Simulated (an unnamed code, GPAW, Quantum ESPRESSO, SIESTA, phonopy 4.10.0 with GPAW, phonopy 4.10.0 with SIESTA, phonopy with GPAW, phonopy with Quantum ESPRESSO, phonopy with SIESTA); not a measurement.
# SnPbSe3 (Pm-3m): frozen phonons in the unit cell, part 2 of 2

Wanted: relaxed cell and Γ modes of SnPbSe3 (Pm-3m), from more than one program.

Quantum ESPRESSO 7.5; DFT LDA, plane waves, GBRV ultrasoft pseudopotentials (first level; the others are named where they enter).

So far, highest optical zone-centre mode (no LO-TO term) (cm⁻¹): step 5 (from forces to phonons, Quantum ESPRESSO LDA (own cell)) 240.

The structure was built from a prototype and need not be the compound's stable phase.

## 7. From forces to phonons, GPAW LDA

Level of this step: DFT LDA, scalar-relativistic, plane waves, GPAW PAW setups (phonopy 4.10.0 with GPAW).

phonons.py

```python
import numpy as np
import phonopy

ph = phonopy.load('phonopy_disp.yaml', produce_fc=False, is_nac=False)
f = np.load('forces.npy')
ph.forces = f - f.mean(axis=1, keepdims=True)
ph.produce_force_constants()
ph.symmetrize_force_constants()
ph.run_qpoints([[0, 0, 0]])
print('THz', np.round(ph.qpoints.frequencies[0], 3))
ph.set_irreps([0, 0, 0], degeneracy_tolerance=0.05)
ph.show_irreps()
```

On the command line:

```bash
$ python phonons.py
```

The program printed:

```text
THz [-3.203 -3.203 -3.203 -2.65  -2.65  -2.65  -1.081 -1.081 -1.081 -0.
 -0.    -0.     7.255  7.255  7.255]

-------------------------------
  Irreducible representations
-------------------------------
q-point: [0. 0. 0.]
Point group: m-3m
Point group at q-point: m-3m

Original rotation matrices:

     1         2         3         4         5         6
 --------  --------  --------  --------  --------  --------
  1  0  0  -1  0  0   0 -1  0   0  1  0  -1  0  0   1  0  0
  0  1  0   0 -1  0   1  0  0  -1  0  0   0 -1  0   0  1  0
  0  0  1   0  0 -1   0  0  1   0  0 -1   0  0  1   0  0 -1

     7         8         9        10        11        12
 --------  --------  --------  --------  --------  --------
  0  1  0   0 -1  0   1  0  0  -1  0  0   0 -1  0   0  1  0
 -1  0  0   1  0  0   0 -1  0   0  1  0  -1  0  0   1  0  0
  0  0  1   0  0 -1   0  0 -1   0  0  1   0  0 -1   0  0  1

    13        14        15        16        17        18
 --------  --------  --------  --------  --------  --------
 -1  0  0   1  0  0   0  1  0   0 -1  0   0  0  1   0  0 -1
  0  1  0   0 -1  0   1  0  0  -1  0  0   1  0  0  -1  0  0
  0  0 -1   0  0  1   0  0 -1   0  0  1   0  1  0   0 -1  0

    19        20        21        22        23        24
 --------  --------  --------  --------  --------  --------
  0  0  1   0  0 -1   0  0  1   0  0 -1   0  0  1   0  0 -1
  0 -1  0   0  1  0  -1  0  0   1  0  0   0  1  0   0 -1  0
  1  0  0  -1  0  0   0 -1  0   0  1  0  -1  0  0   1  0  0

    25        26        27        28        29        30
 --------  --------  --------  --------  --------  --------
  0  0 -1   0  0  1   0  0 -1   0  0  1   0  0 -1   0  0  1
  1  0  0  -1  0  0   0 -1  0   0  1  0  -1  0  0   1  0  0
  0 -1  0   0  1  0  -1  0  0   1  0  0   0  1  0   0 -1  0

    31        32        33        34        35        36
 --------  --------  --------  --------  --------  --------
  0  0 -1   0  0  1   0  1  0   0 -1  0   1  0  0  -1  0  0
[...]
37        38        39        40        41        42
 --------  --------  --------  --------  --------  --------
[...]
43        44        45        46        47        48
 --------  --------  --------  --------  --------  --------
[...]
Transformation matrix:

 1.000  0.000  0.000
 0.000  1.000  0.000
 0.000  0.000  1.000

Rotation matrices after transformation matrix:

     E         i        C4        S4       C4^2       sgh
 --------  --------  --------  --------  --------  --------
[...]
C4        S4       C4^2       sgh       C2        sgd
 --------  --------  --------  --------  --------  --------
[...]
C4^2       sgh       C2        sgd       C3        S6
 --------  --------  --------  --------  --------  --------
[...]
C2        sgd       C3        S6        C4        S4
 --------  --------  --------  --------  --------  --------
[...]
C3        S6        C2        sgd       C3        S6
 --------  --------  --------  --------  --------  --------
[...]
C4        S4        C3        S6        C4        S4
 --------  --------  --------  --------  --------  --------
[...]
0  1  0   0 -1  0   0  0  1   0  0 -1   0  0  1   0  0 -1
  1  0  0  -1  0  0   1  0  0  -1  0  0   0 -1  0   0  1  0

    C3        S6        C2        sgd       C3        S6
 --------  --------  --------  --------  --------  --------
  0 -1  0   0  1  0  -1  0  0   1  0  0   0 -1  0   0  1  0
  0  0  1   0  0 -1   0  0  1   0  0 -1   0  0 -1   0  0  1
 -1  0  0   1  0  0   0  1  0   0 -1  0   1  0  0  -1  0  0

    C2        sgd       C3        S6        C4        S4
 --------  --------  --------  --------  --------  --------
 -1  0  0   1  0  0   0  1  0   0 -1  0   1  0  0  -1  0  0
  0  0 -1   0  0  1   0  0 -1   0  0  1   0  0 -1   0  0  1
  0 -1  0   0  1  0  -1  0  0   1  0  0   0  1  0   0 -1  0

Character table:

  1 (  -3.203): T1u
    ( 3,   0.0) ( 3, 180.0) ( 1,   0.0) ( 1, 180.0) ( 1, 180.0) ( 1,   0.0)
    ( 1,   0.0) ( 1, 180.0) ( 1, 180.0) ( 1,   0.0) ( 1, 180.0) ( 1,   0.0)
    ( 1, 180.0) ( 1,   0.0) ( 1, 180.0) ( 1,   0.0) ( 0,   0.0) ( 0,   0.0)
    ( 1, 180.0) ( 1,   0.0) ( 0,   0.0) ( 0,   0.0) ( 1,   0.0) ( 1, 180.0)
    ( 0,   0.0) ( 0,   0.0) ( 1, 180.0) ( 1,   0.0) ( 0,   0.0) ( 0,   0.0)
    ( 1,   0.0) ( 1, 180.0) ( 0,   0.0) ( 0,   0.0) ( 1,   0.0) ( 1, 180.0)
    ( 0,   0.0) ( 0,   0.0) ( 1, 180.0) ( 1,   0.0) ( 0,   0.0) ( 0,   0.0)
    ( 1, 180.0) ( 1,   0.0) ( 0,   0.0) ( 0,   0.0) ( 1,   0.0) ( 1, 180.0)

  4 (  -2.650): T2u
    ( 3,   0.0) ( 3, 180.0) ( 1, 180.0) ( 1,   0.0) ( 1, 180.0) ( 1,   0.0)
    ( 1, 180.0) ( 1,   0.0) ( 1, 180.0) ( 1,   0.0) ( 1,   0.0) ( 1, 180.0)
    ( 1, 180.0) ( 1,   0.0) ( 1,   0.0) ( 1, 180.0) ( 0,   0.0) ( 0,   0.0)
    ( 1,   0.0) ( 1, 180.0) ( 0,   0.0) ( 0,   0.0) ( 1, 180.0) ( 1,   0.0)
    ( 0,   0.0) ( 0,   0.0) ( 1,   0.0) ( 1, 180.0) ( 0,   0.0) ( 0,   0.0)
    ( 1, 180.0) ( 1,   0.0) ( 0,   0.0) ( 0,   0.0) ( 1, 180.0) ( 1,   0.0)
    ( 0,   0.0) ( 0,   0.0) ( 1,   0.0) ( 1, 180.0) ( 0,   0.0) ( 0,   0.0)
    ( 1,   0.0) ( 1, 180.0) ( 0,   0.0) ( 0,   0.0) ( 1, 180.0) ( 1,   0.0)

  7 (  -1.081): T1u
[...]
10 (  -0.000): T1u
[...]
13 (   7.255): T1u
    ( 3,   0.0) ( 3, 180.0) ( 1,   0.0) ( 1, 180.0) ( 1, 180.0) ( 1,   0.0)
    ( 1,   0.0) ( 1, 180.0) ( 1, 180.0) ( 1,   0.0) ( 1, 180.0) ( 1,   0.0)
    ( 1, 180.0) ( 1,   0.0) ( 1, 180.0) ( 1,   0.0) ( 0,   0.0) ( 0,   0.0)
    ( 1, 180.0) ( 1,   0.0) ( 0,   0.0) ( 0,   0.0) ( 1,   0.0) ( 1, 180.0)
    ( 0,   0.0) ( 0,   0.0) ( 1, 180.0) ( 1,   0.0) ( 0,   0.0) ( 0,   0.0)
    ( 1,   0.0) ( 1, 180.0) ( 0,   0.0) ( 0,   0.0) ( 1,   0.0) ( 1, 180.0)
    ( 0,   0.0) ( 0,   0.0) ( 1, 180.0) ( 1,   0.0) ( 0,   0.0) ( 0,   0.0)
    ( 1, 180.0) ( 1,   0.0) ( 0,   0.0) ( 0,   0.0) ( 1,   0.0) ( 1, 180.0)
```

Numbers from this step:

- highest optical zone-centre mode (no LO-TO term): 242 cm⁻¹
- lowest optical zone-centre mode: -106.8 cm⁻¹

No LO-TO term; unit eigenvectors of the mass-weighted matrix. The modes at Γ (shares of kinetic energy by element, %) (negative means imaginary):

```csv
mode,frequency (cm⁻¹),symmetry,Pb %,Sn %,Se %
1,-106.8,T1u,29,4,66
2,-106.8,T1u,29,4,66
3,-106.8,T1u,29,4,66
4,-88.4,T2u,0,0,100
5,-88.4,T2u,0,0,100
6,-88.4,T2u,0,0,100
7,-36.1,T1u,34,47,19
8,-36.1,T1u,34,47,19
9,-36.1,T1u,34,47,19
10,0.0,T1u,37,21,42
11,0.0,T1u,37,21,42
12,0.0,T1u,37,21,42
13,242.0,T1u,0,27,73
14,242.0,T1u,0,27,73
15,242.0,T1u,0,27,73
```

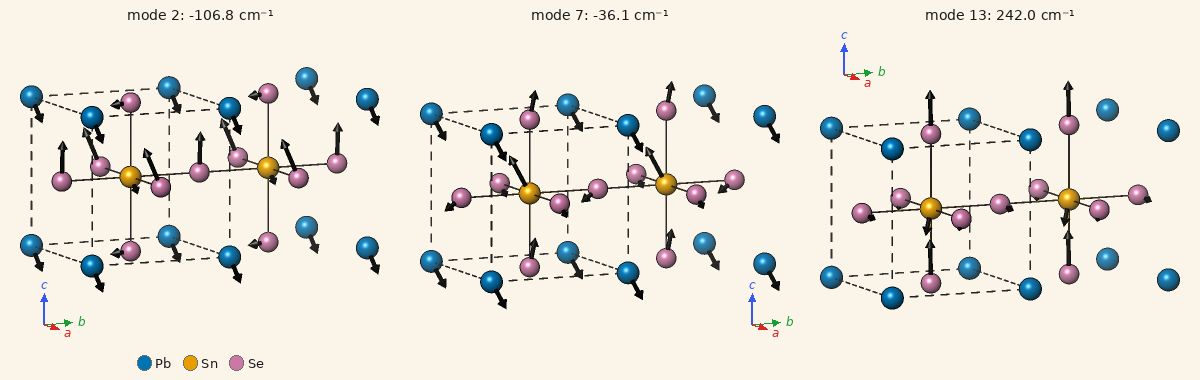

Displacement patterns of modes 2, 7 and 13 at Γ; arrows are exaggerated. 1×2×1 cells are drawn. Some periodic images of atoms are drawn too.

The highest optical mode goes from 240.5 cm⁻¹ in the first level to 242.0 cm⁻¹ in the same cell.

## 8. Side by side: Quantum ESPRESSO LDA GBRV ultrasoft 40 (own cell) and GPAW LDA 500

Both runs label their modes, so like is set beside like.

Worked out from the results:

| Quantity | Value |
| --- | --- |
| root-mean-square difference | 4.38 cm⁻¹ |
| largest difference | 6.59 cm⁻¹ |

Optical modes, paired by symmetry label. Frequencies side by side, by row:

```csv
q (reciprocal lattice),mode,Quantum ESPRESSO LDA GBRV ultrasoft 40 (own cell) (cm⁻¹),GPAW LDA 500 (cm⁻¹)
0 0 0,1,-110.2,-106.8
0 0 0,2,-110.2,-106.8
0 0 0,3,-110.2,-106.8
0 0 0,4,-94.98,-88.39
0 0 0,5,-94.98,-88.39
0 0 0,6,-94.98,-88.39
0 0 0,7,-40.5,-36.07
0 0 0,8,-40.5,-36.07
0 0 0,9,-40.5,-36.07
0 0 0,13,240.5,242
0 0 0,14,240.5,242
0 0 0,15,240.5,242
```

The largest difference on the solved modes is 6.6 cm⁻¹, 2.7 % of the first level's highest frequency, on a mode that goes from 95i to 88i cm⁻¹.

## 9. Displaced cells, SIESTA LDA DZP

Strictly confined atomic orbitals (DZP) keep the basis small; forces then carry an error of the basis and a ripple from the real-space grid.

This step: DFT LDA, numerical atomic orbitals (DZP), PseudoDojo norm-conserving pseudopotentials converted to PSML (SIESTA 5.4.2).

forces.py

```python
import os
import numpy as np
from ase.io import read, write
from ase.units import Rydberg
from ase.calculators.siesta import Siesta
from ase.calculators.siesta.parameters import Species
from glob import glob

def calculator(label):
    return Siesta(label='siesta', directory=label, command='mpirun -n 4 siesta < PREFIX.fdf > PREFIX.out', xc='PW92', basis_set='DZP',
                  energy_shift=0.01 * Rydberg, mesh_cutoff=800 * Rydberg, spin='non-polarized', pseudo_path=os.path.abspath('pseudo'), symlink_pseudos=True,
                  species=[Species(symbol=e, basis_set='DZP', pseudopotential=e + '.psml') for e in ['Pb', 'Sn', 'Se']],
                  fdf_arguments={'kgrid.MonkhorstPack': ['8 0 0 0.0', '0 8 0 0.0', '0 0 8 0.0'], 'SCF.DM.Tolerance': 1e-6, 'MaxSCFIterations': 200, 'SCF.MustConverge': True,
                                 'ElectronicTemperature': '0.1 eV', 'SCF.Mixer.Weight': 0.2, 'SCF.Mixer.History': 8, 'Diag.ParallelOverK': True,
                                 'Grid.CellSampling': ['0.5 0.5 0.0', '0.5 0.0 0.5', '0.0 0.5 0.5']})

forces = []
for name in sorted(glob('POSCAR-*')):
    atoms = read(name, format='vasp')
    atoms.calc = calculator(name.replace('POSCAR', 'disp'))
    forces.append(atoms.get_forces())
    print(name, 'energy', round(atoms.get_potential_energy(), 6), 'eV  largest force', round(float(abs(forces[-1]).max()), 5), 'eV/A', flush=True)
np.save('forces.npy', np.array(forces))
```

POSCAR

```
Pb Sn Se
 1.0000000000000000
     5.1523357999999986    0.0000000000000000    0.0000000000000000
     0.0000000000000000    5.1523357999999986    0.0000000000000000
     0.0000000000000000    0.0000000000000000    5.1523357999999986
 Pb  Sn  Se 
   1   1   3
Direct
  0.0000000000000000  0.0000000000000000  0.0000000000000000
  0.5000000000000000  0.5000000000000000  0.5000000000000000
  0.5000000000000000  0.5000000000000000  0.0000000000000000
  0.5000000000000000  0.0000000000000000  0.5000000000000000
  0.0000000000000000  0.5000000000000000  0.5000000000000000
```

displace.py

```python
import phonopy
from phonopy.interface.calculator import read_crystal_structure, write_supercells_with_displacements

cell, info = read_crystal_structure('POSCAR', interface_mode='vasp')
ph = phonopy.Phonopy(cell, supercell_matrix=[1, 1, 1], primitive_matrix='P')
ph.generate_displacements(distance=0.02)
write_supercells_with_displacements('vasp', ph.supercell, ph.supercells_with_displacements)
ph.save('phonopy_disp.yaml')
print(len(ph.supercells_with_displacements), 'displaced supercells of', len(ph.supercell), 'atoms')
```

On the command line:

```bash
$ python displace.py
$ python forces.py
```

The program printed:

```text
POSCAR-001 energy -13935.983475 eV  largest force 0.05395 eV/A
POSCAR-002 energy -13935.981276 eV  largest force 0.23349 eV/A
POSCAR-003 energy -13935.981616 eV  largest force 0.21287 eV/A
```

Hardware: 4 MPI ranks of Arm Neoverse V1, shared host.

Numbers from this step:

```yaml
net_force_left_over_by_displaced_cell: 9.50e-4, 3.30e-4, 7.00e-5 eV/Å
```

The largest force components lie between 0.054 and 0.23 eV/Å.

## 10. Force constants by phonopy, SIESTA LDA DZP

phonons.py is that of step 7.

On the command line:

```bash
$ python phonons.py
```

The program printed:

```text
THz [-3.302 -3.302 -3.302 -2.776 -2.776 -2.776 -1.112 -1.112 -1.112 -0.
 -0.     0.     8.111  8.111  8.111]

-------------------------------
  Irreducible representations
-------------------------------
q-point: [0. 0. 0.]
Point group: m-3m
Point group at q-point: m-3m

Original rotation matrices:

     1         2         3         4         5         6
 --------  --------  --------  --------  --------  --------
  1  0  0  -1  0  0   0 -1  0   0  1  0  -1  0  0   1  0  0
  0  1  0   0 -1  0   1  0  0  -1  0  0   0 -1  0   0  1  0
  0  0  1   0  0 -1   0  0  1   0  0 -1   0  0  1   0  0 -1

     7         8         9        10        11        12
 --------  --------  --------  --------  --------  --------
[...]
13        14        15        16        17        18
 --------  --------  --------  --------  --------  --------
[...]
37        38        39        40        41        42
[...]
43        44        45        46        47        48
[...]
Transformation matrix:

 1.000  0.000  0.000
 0.000  1.000  0.000
[...]
C2        sgd       C3        S6        C4        S4
[...]
C3        S6        C2        sgd       C3        S6
[...]
C4        S4        C3        S6        C4        S4
[...]
C3        S6        C2        sgd       C3        S6
 --------  --------  --------  --------  --------  --------
[...]
C2        sgd       C3        S6        C4        S4
 --------  --------  --------  --------  --------  --------
[...]
0  0 -1   0  0  1   0  0 -1   0  0  1   0  0 -1   0  0  1
  0 -1  0   0  1  0  -1  0  0   1  0  0   0  1  0   0 -1  0

Character table:

  1 (  -3.302): T1u
    ( 3,   0.0) ( 3, 180.0) ( 1,   0.0) ( 1, 180.0) ( 1, 180.0) ( 1,   0.0)
    ( 1,   0.0) ( 1, 180.0) ( 1, 180.0) ( 1,   0.0) ( 1, 180.0) ( 1,   0.0)
    ( 1, 180.0) ( 1,   0.0) ( 1, 180.0) ( 1,   0.0) ( 0,   0.0) ( 0,   0.0)
[...]
4 (  -2.776): T2u
[...]
7 (  -1.112): T1u
[...]
10 (  -0.000): T1u
[...]
13 (   8.111): T1u
[...]
( 0,   0.0) ( 0,   0.0) ( 1, 180.0) ( 1,   0.0) ( 0,   0.0) ( 0,   0.0)
    ( 1, 180.0) ( 1,   0.0) ( 0,   0.0) ( 0,   0.0) ( 1,   0.0) ( 1, 180.0)
```

Numbers from this step:

```yaml
highest_optical_zone_centre_mode_no_lo_to_term: 270.5 cm⁻¹
lowest_optical_zone_centre_mode: -110.2 cm⁻¹
```

No LO-TO term; unit eigenvectors of the mass-weighted matrix. The modes at Γ (shares of kinetic energy by element, %) (negative means imaginary):

```csv
mode,frequency (cm⁻¹),symmetry,Pb %,Sn %,Se %
1,-110.2,T1u,25,7,69
2,-110.2,T1u,25,7,69
3,-110.2,T1u,25,7,69
4,-92.6,T2u,0,0,100
5,-92.6,T2u,0,0,100
6,-92.6,T2u,0,0,100
7,-37.1,T1u,38,45,17
8,-37.1,T1u,38,45,17
9,-37.1,T1u,38,45,17
10,0.0,T1u,37,21,42
11,0.0,T1u,37,21,42
12,0.0,T1u,37,21,42
13,270.5,T1u,0,27,73
14,270.5,T1u,0,27,73
15,270.5,T1u,0,27,73
```

The highest optical mode goes from 240 cm⁻¹ in the first level to 271 cm⁻¹ in the same cell.

## 11. Side by side: Quantum ESPRESSO LDA GBRV ultrasoft 40 (own cell) and SIESTA LDA DZP

Worked out from the results:

```yaml
root_mean_square_difference: 15.18 cm⁻¹
largest_difference: 30.07 cm⁻¹
```

Optical modes, paired by symmetry label. Frequencies side by side, by row:

```csv
q (reciprocal lattice),mode,Quantum ESPRESSO LDA GBRV ultrasoft 40 (own cell) (cm⁻¹),SIESTA LDA DZP (cm⁻¹)
0 0 0,1,-110.2,-110.2
0 0 0,2,-110.2,-110.2
0 0 0,3,-110.2,-110.2
0 0 0,4,-94.98,-92.6
0 0 0,5,-94.98,-92.6
0 0 0,6,-94.98,-92.6
0 0 0,7,-40.5,-37.1
0 0 0,8,-40.5,-37.1
0 0 0,9,-40.5,-37.1
0 0 0,13,240.5,270.5
0 0 0,14,240.5,270.5
0 0 0,15,240.5,270.5
```

The largest difference on the solved modes is 30.1 cm⁻¹, 13 % of the first level's highest frequency, on a mode that goes from 240 to 271 cm⁻¹.

## 12. All levels side by side

Results are set side by side.

Optical modes at the zone centre, no LO-TO term. Levels:

```csv
level,volume (Å³/atom),highest (cm⁻¹),median (cm⁻¹),lowest optical (cm⁻¹),imaginary modes
Quantum ESPRESSO LDA GBRV ultrasoft 40 (own cell),27.36,240.5,-67.7,-110.2,9
GPAW LDA 500,27.36,242,-62.2,-106.8,9
SIESTA LDA DZP,27.36,270.5,-64.8,-110.2,9
```

The highest mode spans 240.5 to 270.5 cm⁻¹ over the rows.

## 13. Outcome

```json
{
  "space group after relaxation": "Pm-3m",
  "highest and lowest optical mode, Quantum ESPRESSO LDA GBRV ultrasoft 40 (own cell)": "240 and -110 cm⁻¹",
  "highest and lowest optical mode, GPAW LDA 500": "242 and -107 cm⁻¹",
  "highest and lowest optical mode, SIESTA LDA DZP": "270 and -110 cm⁻¹",
  "highest optical zone-centre mode (no LO-TO term) (first level)": "240.5 cm⁻¹"
}
```

What this shows: With Quantum ESPRESSO LDA the optical modes of SnPbSe3 at the zone centre run from 110i to 240 cm⁻¹, so the structure is a saddle point at this level. In the first level's cell, GPAW LDA 500 misses Quantum ESPRESSO LDA GBRV ultrasoft 40 by 1.8 %, and SIESTA LDA DZP, the farthest, misses it by 6.3 % of its highest frequency (root mean square). GPAW LDA 500 and SIESTA LDA DZP stand 6.0 % apart by the same measure. Imaginary modes count as negative numbers here; near zero a small change of the force constants moves a frequency far, so these shares overstate differences in soft modes and another measure could rank the levels otherwise. The levels ran on unlike k meshes (6×6×6 and 8×8×8), which enters the differences in a metal. Every level has imaginary modes at the zone centre, so this structure is a saddle point. These are harmonic frequencies at zero temperature: anharmonic shifts and linewidths and thermal expansion are left out. Spin-orbit coupling is left out, which can matter for the heavy elements here. The functional closes or nearly closes the gap here, so the crystal was run with smearing as for a metal, whatever it is in nature. The unnamed code's run uses PAW files made for PBE under another functional. The structure is a hypothetical one, built on a prototype. The electrons are smeared by 0.1 eV in the forces, which acts like an electron temperature; in a metal or semimetal, modes can move by several per cent with it and with the k mesh.

[Host names and launcher messages were left out of these logs when they were recorded.]

[Logs are printed without paths, hosts, clocks, repeated set-up lines and the standing remarks that a program may print on its own settings, such as how far it seeks lower states.]

[Hosts, paths, dates, database ids (printed as entryN), source tags and the programs' standing remarks are cut or masked in the printed files.]
